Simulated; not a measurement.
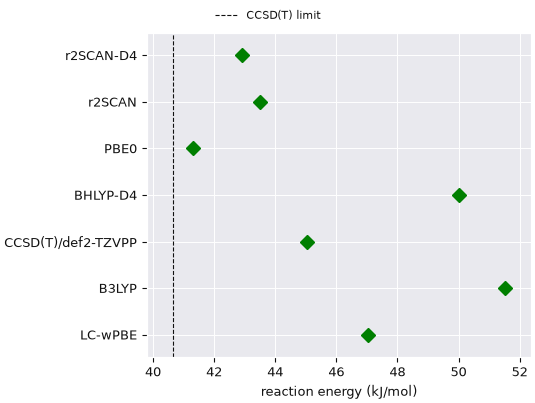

Electronic reaction energy of BH₃SO (OBS) + H₂S (S) → BH₃S₂ (SBS) + H₂O (O) (SMILES in brackets) at several levels (functionals in def2-TZVPP unless a basis is named), isolated molecules at PBE0-D4 triple-zeta geometries, minima by their frequencies, no zero-point or thermal terms. The line is frozen-core CCSD(T) at the basis limit (MP2 extrapolated from triple and quadruple zeta, plus CCSD(T) less MP2 in a smaller set). No dispersion term is added to r2SCAN, PBE0, B3LYP and LC-wPBE. The distance of CCSD(T)/def2-TZVPP to the limit includes basis error. The limit lies 4.4 kJ/mol from CCSD(T)/def2-TZVPP, so the line itself is uncertain by a part of that.

### Which level comes closest to the line (CCSD(T) limit), and which misses most?

Closest PBE0 (41.3 kJ/mol), against 40.7 kJ/mol; farthest B3LYP (51.5 kJ/mol).

### Give the values.

| level | kJ/mol | less CCSD(T) limit |
| --- | --- | --- |
| r2SCAN-D4 | 42.9 | 2.2 |
| r2SCAN | 43.5 | 2.8 |
| PBE0 | 41.3 | 0.7 |
| BHLYP-D4 | 50.0 | 9.4 |
| CCSD(T)/def2-TZVPP | 45.0 | 4.4 |
| B3LYP | 51.5 | 10.9 |
| LC-wPBE | 47.0 | 6.4 |
| CCSD(T) limit | 40.7 | 0.0 |
